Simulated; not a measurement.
# Simulated STM of 1T-CdF2, 2 layers, AA, part 2 of 3

Wanted: filled- and empty-state images of 1T-CdF2, 2 layers, AA.

Plane-wave DFT, PBE-D4, built-in PAW (the session's first sound run).

So far. Step 2 (Relaxation): The lattice constant a goes from 2.723 to 3.534 Å.

**3. Band densities for the images**

This step: plane-wave DFT, PBE-D4, built-in PAW; Tersoff-Hamann images.

In the Tersoff-Hamann model the current follows the density of the states between the Fermi level and the bias, at the tip's place. That density is a faint tail, so the mesh is dense, empty bands are added and converged tightly, and narrow windows give the spectrum.

The cell differs from the one that the last finished run ended in (c 45.768 → 23.251 Å).

File input.yaml:

```yaml
crystal:
  lattice:
    - [3.534372028, 0.0, 0.0]
    - [-1.767186014, 3.0608559627, 0.0]
    - [0.0, 0.0, 23.2508218657]
  atoms:
    - { symbol: F, position: [0.6666666667, 0.3333333333, 0.365578475] }
    - { symbol: Cd, position: [0.0, 0.0, 0.4087424974] }
    - { symbol: F, position: [0.3333333333, 0.6666666667, 0.4515659399] }
    - { symbol: F, position: [0.6666666667, 0.3333333333, 0.5484340601] }
    - { symbol: Cd, position: [0.0, 0.0, 0.5912575026] }
    - { symbol: F, position: [0.3333333333, 0.6666666667, 0.634421525] }
kpoints:
  mp_grid: { grid: [24, 24, 1] }
hamiltonian:
  xc: pbe
  dispersion: d4
scf:
  occupations: { method: fermi_dirac, width: 0.05 }
  convergence: { dr2_threshold: 1.0e-09 }
  n_extra_bands: 13
efield:
  axis: 3
  dipole_correction: true
  ramp_position: 0.97
  ramp_width: 0.06
output:
  band_densities:
    - { e_range: [-0.8, 0] }
    - { e_range: [-2.0, 0] }
    - { e_range: [-3.0, 0] }
    - { e_range: [0, 0.8] }
    - { e_range: [0, 2.0] }
    - { e_range: [0, 3.0] }
    - { e_range: [-3.0, -2.8] }
    - { e_range: [-2.8, -2.6] }
    - { e_range: [-2.6, -2.4] }
    - { e_range: [-2.4, -2.2] }
    - { e_range: [-2.2, -2.0] }
    - { e_range: [-2.0, -1.8] }
    - { e_range: [-1.8, -1.6] }
    - { e_range: [-1.6, -1.4] }
    - { e_range: [-1.4, -1.2] }
    - { e_range: [-1.2, -1.0] }
    - { e_range: [-1.0, -0.8] }
    - { e_range: [-0.8, -0.6] }
    - { e_range: [-0.6, -0.4] }
    - { e_range: [-0.4, -0.2] }
    - { e_range: [-0.2, 0.0] }
    - { e_range: [0.0, 0.2] }
    - { e_range: [0.2, 0.4] }
    - { e_range: [0.4, 0.6] }
    - { e_range: [0.6, 0.8] }
    - { e_range: [0.8, 1.0] }
    - { e_range: [1.0, 1.2] }
    - { e_range: [1.2, 1.4] }
    - { e_range: [1.4, 1.6] }
    - { e_range: [1.6, 1.8] }
    - { e_range: [1.8, 2.0] }
    - { e_range: [2.0, 2.2] }
    - { e_range: [2.2, 2.4] }
    - { e_range: [2.4, 2.6] }
    - { e_range: [2.6, 2.8] }
    - { e_range: [2.8, 3.0] }
  band_residual_tolerance: 0.0001
  dos: { projected: true, e_range: [-5, 4] }
  write_potential: true
  write_density: true
  volumetric_format: npy
basis:
  ecutwfc: "600 eV"
```

Command:

```console
dft run input.yaml --threads 4 --pin off --max-ram 6144MiB --backend cpu --events-out ev --progress --plain --runs-dir out
```

Numbers of over 12 decimals in the logs are rounded to 6 here.

The program printed:

```text
[...]
Crystal: 6 atoms, lattice volume = 251.532 Å³
Basis set: ecut = 600 eV, 8331 PW (Γ)
Bands: 47, of which v1, the nominal top of the filled ones, is band 34 counted from 1 (33 counted from 0)
Symmetry: 6 space group operations
k-points: 61 of 576 (time reversal used)
[...]
SCF iter   1: F=—  HF=-19744.640221 eV  |F-HF|=—  |Δ(HF+E_count)|=         —  Δρ=1.04e-3  dr2=5.00e-3  ethr=1.77e-3  p=0.000 e·Å  D=1.72e-13 V/Å  ΔV_dip=-0.00 eV  dr2_dipole=8.38e-10  V_vac-E_F(+/−)=6.59/6.59 eV  ⟨swp⟩=7.2  Hψ=13127  notcnv=0  defer=157
efield: sawtooth ramp at fractional position 0.9700 (set: `efield.ramp_position`, or a place that a band, a saddle search or an elastic batch's reference lends), width 0.0600; the density the first Hamiltonian is built on has a dipole p = 0.000 e·Å; the dipole correction subtracts the counter field D = 1.72e-13 V/Å, which shifts the + side's vacuum level by -0.00 eV against the − side's; the planar-averaged density in the ramp window peaks in size at 1.7e-6 e/Å³
[...]
SCF iter   2: F=—  HF=-19744.639073 eV  |F-HF|=—  |Δ(HF+E_count)|=   1.15e-3  Δρ=6.55e-4  dr2=1.18e-3  ethr=7.35e-6  p=-0.000 e·Å  D=-9.12e-6 V/Å  ΔV_dip=0.00 eV  dr2_dipole=6.33e-10  V_vac-E_F(+/−)=6.77/6.77 eV  ⟨swp⟩=2.3  Hψ=5508  notcnv=0  defer=331
[...]
SCF iter   9: F=-19744.639073 eV  HF=-19744.639073 eV  |F-HF|=5.82e-11  |Δ(HF+E_count)|=   5.01e-9  Δρ=1.30e-7  dr2=3.32e-11  ethr=1.47e-12  p=0.000 e·Å  D=8.90e-8 V/Å  ΔV_dip=-0.00 eV  dr2_dipole=2.21e-13  V_vac-E_F(+/−)=6.93/6.93 eV  ⟨swp⟩=17.2  Hψ=13755  notcnv=0
SCF 1 converged in 9 iterations: F = -19744.639073 eV  dr2 = 3.32e-11
[...]
SCF converged after 9 iterations
Free energy (F): -19744.639073 eV
[...]
Internal energy: -19744.639073 eV  (E = F + TS)
E sigma→0 (E₀):  -19744.639073 eV
Fermi energy:    -2.213598 eV
Dipole field:    D = -0.000000 V/Å  (p = -0.000001 e·Å, saw-weighted, corrected)
Work function:   Φ+ = 6.9325 eV   Φ− = 6.9325 eV
Levels:          The Fermi level and band energies are counted from a zero that moves with the ramp; work functions are not
[...]
--- Band table (eV; the first three rows and the last of 61) ---
  k-point 0: bands = [... 30 lower, -4.1357, -4.1357, -4.0690, -4.0690, -0.5644, 0.3077, 3.1268, 4.0480, ... 9 higher]
  k-point 1: bands = [... 30 lower, -4.1577, -4.1408, -4.0946, -4.0729, -0.5086, 0.3499, 3.1619, 4.0788, ... 9 higher]
  k-point 2: bands = [... 30 lower, -4.2174, -4.1694, -4.1545, -4.0835, -0.3464, 0.4740, 3.2648, 4.1695, ... 9 higher]
  k-point 60: bands = [... 30 lower, -4.4946, -4.4946, -4.2517, -4.2517, 3.6081, 3.8917, 6.3182, 6.8927, ... 9 higher]
--- Band densities, each state counted as filled ---
  window                                       electrons  max residual (eV)  cut levels
  e_range: [-0.8, 0]                            0.000000                  -           0
  e_range: [-2, 0]                              3.076389             4.3e-6           0
  e_range: [-3, 0]                             10.850694             4.3e-6           0
  e_range: [0, 0.8]                             0.000000                  -           0
  e_range: [0, 2]                               0.065972             2.0e-5           0
  e_range: [0, 3]                               0.506944             2.7e-5           0
  e_range: [-3, -2.8]                           1.347222             1.4e-6           0
  e_range: [-2.8, -2.6]                         0.979167             1.6e-6           0
  e_range: [-2.6, -2.4]                         1.065972             1.4e-6           0
  e_range: [-2.4, -2.2]                         2.034722             1.4e-6           0
  e_range: [-2.2, -2]                           2.347222             4.1e-6           0
  e_range: [-2, -1.8]                           3.076389             4.3e-6           0
  e_range: [-1.8, -1.6]                         0.000000                  -           0
  e_range: [-1.6, -1.4]                         0.000000                  -           0
  e_range: [-1.4, -1.2]                         0.000000                  -           0
  e_range: [-1.2, -1]                           0.000000                  -           0
  e_range: [-1, -0.8]                           0.000000                  -           0
  e_range: [-0.8, -0.6]                         0.000000                  -           0
  e_range: [-0.6, -0.4]                         0.000000                  -           0
  e_range: [-0.4, -0.2]                         0.000000                  -           0
  e_range: [-0.2, 0]                            0.000000                  -           0
  e_range: [0, 0.2]                             0.000000                  -           0
  e_range: [0.2, 0.4]                           0.000000                  -           0
  e_range: [0.4, 0.6]                           0.000000                  -           0
  e_range: [0.6, 0.8]                           0.000000                  -           0
  e_range: [0.8, 1]                             0.000000                  -           0
  e_range: [1, 1.2]                             0.000000                  -           0
  e_range: [1.2, 1.4]                           0.000000                  -           0
  e_range: [1.4, 1.6]                           0.000000                  -           0
  e_range: [1.6, 1.8]                           0.024306             2.0e-5           0
  e_range: [1.8, 2]                             0.041667             2.0e-5           0
  e_range: [2, 2.2]                             0.062500             2.2e-5           0
  e_range: [2.2, 2.4]                           0.062500             2.1e-5           0
  e_range: [2.4, 2.6]                           0.086806             2.7e-5           0
  e_range: [2.6, 2.8]                           0.083333             2.4e-5           0
  e_range: [2.8, 3]                             0.145833             2.7e-5           0
```

Elapsed: 27 s, on 4 threads of Intel Xeon 6975P-C (Granite Rapids), shared host; peak memory 1.7 GiB; 1.7 min of CPU time.

This step gave:

```yaml
gap_on_the_k_mesh: 3.505 eV
dipole_along_the_normal: -6.60e-7 e·Å
decay_constant_at_minus_2_v: 1.730 Å⁻¹
decay_constant_at_minus_3_v: 1.689 Å⁻¹
decay_constant_at_plus_2_v: 1.149 Å⁻¹
decay_constant_at_plus_3_v: 1.084 Å⁻¹
ionisation_energy_upper_face: 8.788 eV
electron_affinity_upper_face: 5.283 eV
```

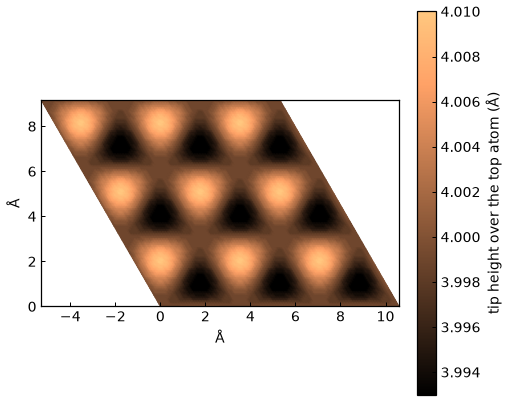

Tip height over the top atom over a1 and a2. Constant current at the density 4.122e-07 e/Å^3, sample bias +2 V. The cell is repeated, with its origin at the lower left corner.

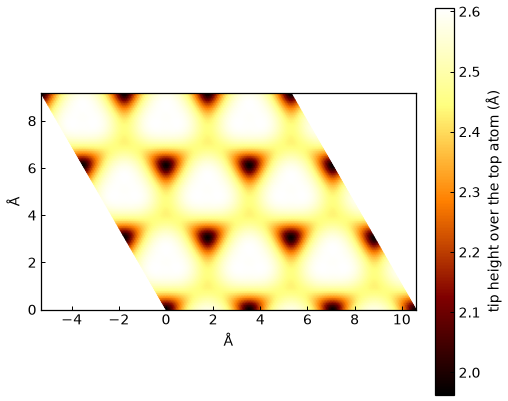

Tip height over the top atom over a1 and a2. Constant current at the density 4.219e-06 e/Å^3, sample bias -2 V. The cell is repeated, with its origin at the lower left corner.

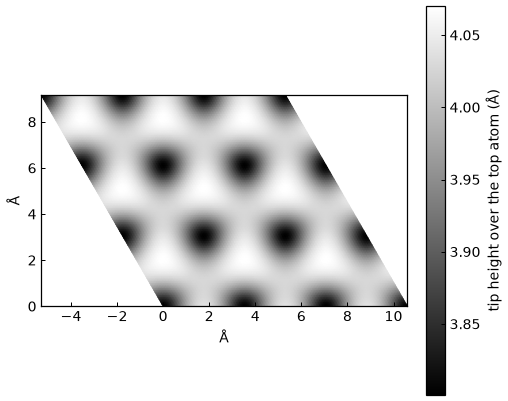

Tip height over the top atom over a1 and a2. Constant current at the density 2.091e-08 e/Å^3, sample bias -2 V. The cell is repeated, with its origin at the lower left corner.

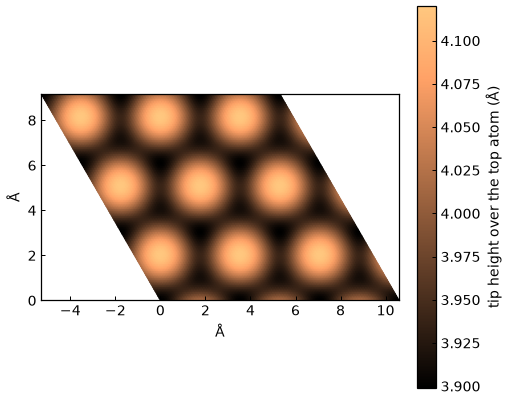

Tip height over the top atom over a1 and a2. Constant current at the density 5.031e-07 e/Å^3, sample bias -3 V. The cell is repeated, with its origin at the lower left corner.

The density is 0 e/Å³ all over the map of a1 and a2.

Table of local density of states 4 A over the top atom by energy, zero at the Fermi level of the run, which the smearing sets inside the gap; values in e/(Å³ eV):

```csv
energy (eV),mean over the cell,over F (atom 6),over Cd (atom 5)
-2.90,2.8e-7,4.2e-7,1.9e-7
-2.50,6.4e-7,8.5e-7,5.4e-7
-2.10,6.4e-7,1.0e-6,4.7e-7
-1.50,0,0,0
-1.10,0,0,0
-0.70,0,0,0
-0.30,0,0,0
-0.10,0,0,0
0.30,0,0,0
0.70,0,0,0
1.10,0,0,0
1.50,0,0,0
2.10,2.0e-6,2.0e-6,2.0e-6
2.50,4.1e-6,4.2e-6,4.1e-6
2.90,8.1e-6,8.3e-6,8.1e-6
```

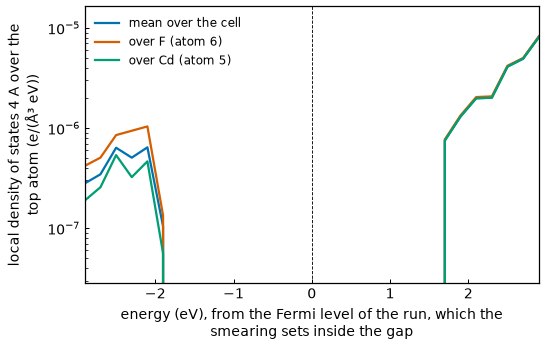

Local density of states 4 A over the top atom, plotted against energy.

States from -0.8 to 0 eV. The planar mean of the window's density stays at 0 e/Å³ for height over the top atom from 1.5 to 7 Å.

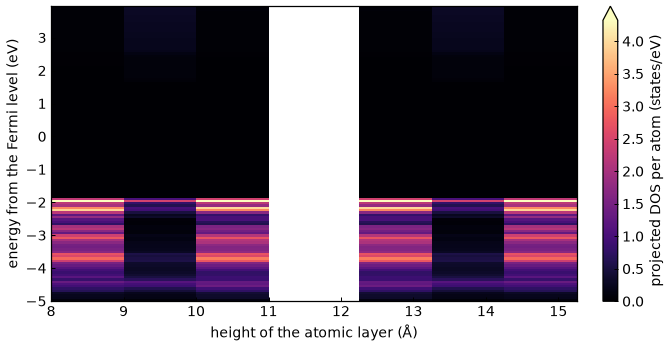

Projected DOS per atom over height of the atomic layer and energy from the Fermi level. Layers: F Cd F F Cd F from below.

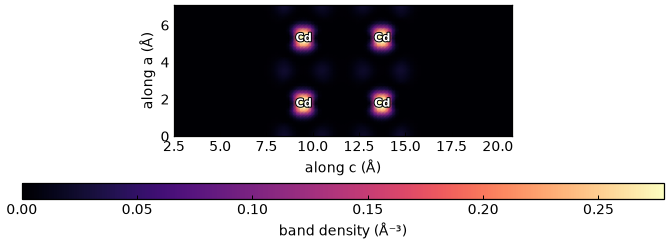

Band density in the ca plane at fractional y = 0.000, with atoms of Cd within 0.2 Å of it. The map starts off the cell's origin, so that atoms lie inside it. The far vacuum is left out of the map.

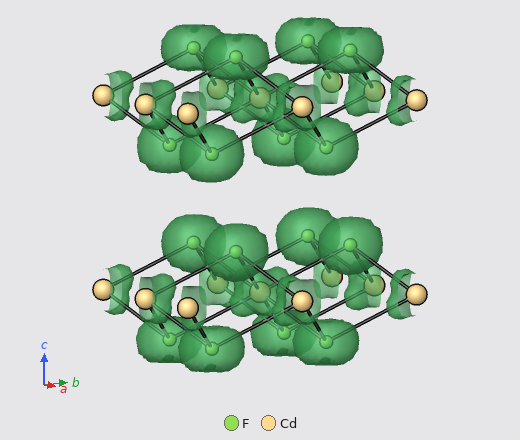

Surface of band density = 0.11 Å⁻³, which holds about 70 % of the integral of its size. 2×2×1 cells are drawn.

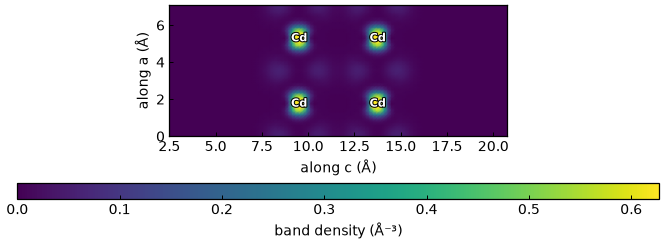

Band density in the ca plane at fractional y = 0.000, with atoms of Cd within 0.2 Å of it. The map starts off the cell's origin, so that atoms lie inside it. The far vacuum is left out of the map.

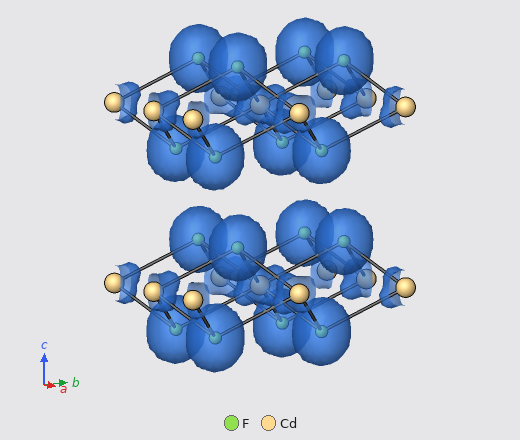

Surface of band density = 0.32 Å⁻³, which holds about 70 % of the integral of its size. 2×2×1 cells are drawn.

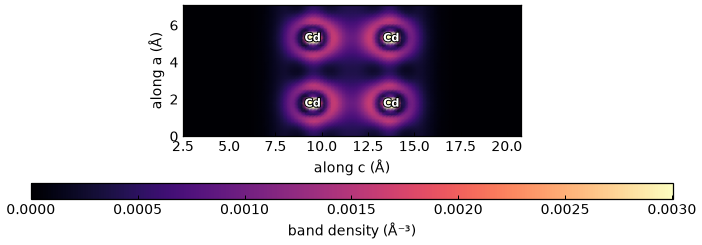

Band density in the ca plane at fractional y = 0.000, with atoms of Cd within 0.2 Å of it. The map starts off the cell's origin, so that atoms lie inside it. The far vacuum is left out of the map.

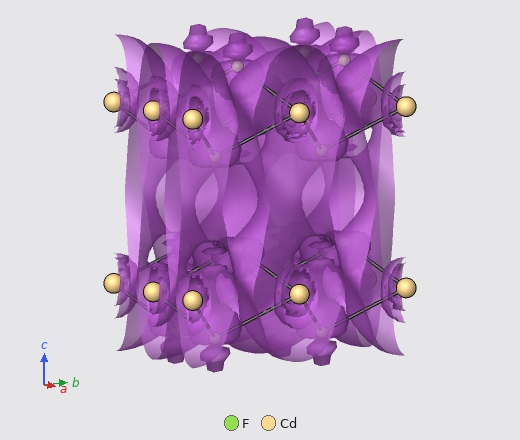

Surface of band density = 5.9e-4 Å⁻³, which holds about 70 % of the integral of its size. 2×2×1 cells are drawn.

Over the biases and setpoints the corrugation runs from 0.017 to 0.64 Å.

**4. Another functional: hamiltonian.xc = "r2scan"**

This step: plane-wave DFT, r2SCAN, built-in PAW; Tersoff-Hamann images, but for the change named below.

The geometry is kept and the functional is r2SCAN; other changes against the main runs: but for the change named below files and no dispersion term, which doesn't act on the electrons.

input.yaml, the sections that differ from step 3:

```yaml
hamiltonian:
  xc: r2scan
output:
  band_densities: [{ e_range: [-2.0, 0] }, { e_range: [0, 2.0] }]
  write_potential: true
  write_density: true
  volumetric_format: npy
# crystal, kpoints, scf, efield, basis: as in step 3
```

The program printed:

```text
[...]
Crystal: 6 atoms, lattice volume = 251.532 Å³
Basis set: ecut = 600 eV, 8331 PW (Γ), exchange–correlation on 120×120×768 points (64 copies of the dense FFT grid, shifted against one another)
Bands: 47, of which v1, the nominal top of the filled ones, is band 34 counted from 1 (33 counted from 0)
Symmetry: 6 space group operations
k-points: 61 of 576 (time reversal used)
[...]
SCF iter   1: F=—  HF=-19777.868633 eV  |F-HF|=—  |Δ(HF+E_count)|=         —  Δρ=6.95e-3  dr2=9.95e-2  dr2_τ=1.51e-1  ethr=1.77e-3  p=0.000 e·Å  D=1.72e-13 V/Å  ΔV_dip=-0.00 eV  dr2_dipole=6.10e-10  V_vac-E_F(+/−)=6.92/6.92 eV  ⟨swp⟩=7.0  Hψ=12929  notcnv=0  defer=160
[...]
SCF iter  10: F=-19777.924334 eV  HF=-19777.924334 eV  |F-HF|=0.00e0  |Δ(HF+E_count)|=  5.09e-11  Δρ=7.17e-8  dr2=8.65e-12  dr2_τ=7.86e-13  ethr=1.00e-12  p=-0.000 e·Å  D=-6.72e-8 V/Å  ΔV_dip=0.00 eV  dr2_dipole=7.83e-14  V_vac-E_F(+/−)=7.06/7.06 eV  ⟨swp⟩=3.6  Hψ=7229  notcnv=0
SCF 1 converged in 10 iterations: F = -19777.924334 eV  dr2 = 8.65e-12
[...]
SCF converged after 10 iterations
[...]
Free energy (F): -19777.924334 eV
[...]
Internal energy: -19777.924334 eV  (E = F + TS)
E sigma→0 (E₀):  -19777.924334 eV
Fermi energy:    -2.374543 eV
Dipole field:    D = 0.000000 V/Å  (p = 0.000000 e·Å, saw-weighted, corrected)
Work function:   Φ+ = 7.0627 eV   Φ− = 7.0627 eV
[...]
--- Band table (eV; the first three rows and the last of 61) ---
  k-point 0: bands = [... 30 lower, -4.6145, -4.6145, -4.5475, -4.5475, -0.4072, 0.5152, 3.3638, 4.3826, ... 9 higher]
  k-point 1: bands = [... 30 lower, -4.6359, -4.6195, -4.5727, -4.5514, -0.3517, 0.5584, 3.3996, 4.4147, ... 9 higher]
  k-point 2: bands = [... 30 lower, -4.6943, -4.6463, -4.6331, -4.5618, -0.1897, 0.6857, 3.5045, 4.5092, ... 9 higher]
  k-point 60: bands = [... 30 lower, -4.9864, -4.9864, -4.7413, -4.7413, 3.9083, 4.2622, 6.5718, 7.1806, ... 9 higher]
--- Band densities, each state counted as filled ---
  window                                       electrons  max residual (eV)  cut levels
  e_range: [-2, 0]                              0.000000                  -           0
  e_range: [0, 2]                               0.003472             2.4e-5           0
```

Wall time 49 s (4 threads); peak memory 2.2 GiB.

Numbers from this step:

| Property | Result |
| --- | --- |
| gap on the k-mesh | 4.140 eV |
| dipole along the normal | 3.73e-7 e·Å |
| ionisation energy, upper face | 9.235 eV |
| electron affinity, upper face | 5.095 eV |

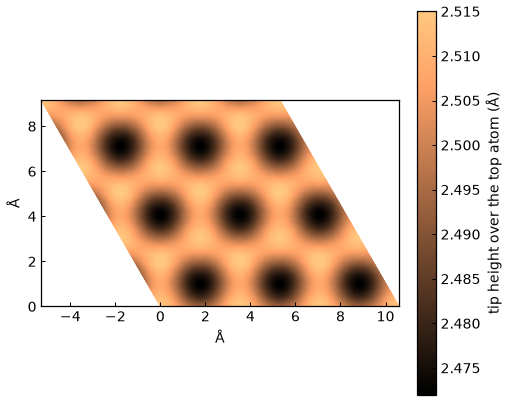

Tip height over the top atom over a1 and a2. Constant current at the density 5.188e-07 e/Å^3, sample bias +2 V. The cell is repeated, with its origin at the lower left corner.

The gap is 4.14 eV, with the valence edge 9.24 eV and the conduction edge 5.10 eV under the upper vacuum level.

[end of part 2 of 3]

[Logs are printed without paths, hosts, clocks, repeated set-up lines and the standing remarks that a program may print on its own settings, such as how far it seeks lower states.]

[Hosts, paths, dates, database ids (printed as entryN), source tags and the programs' standing remarks are cut or masked in the printed files.]
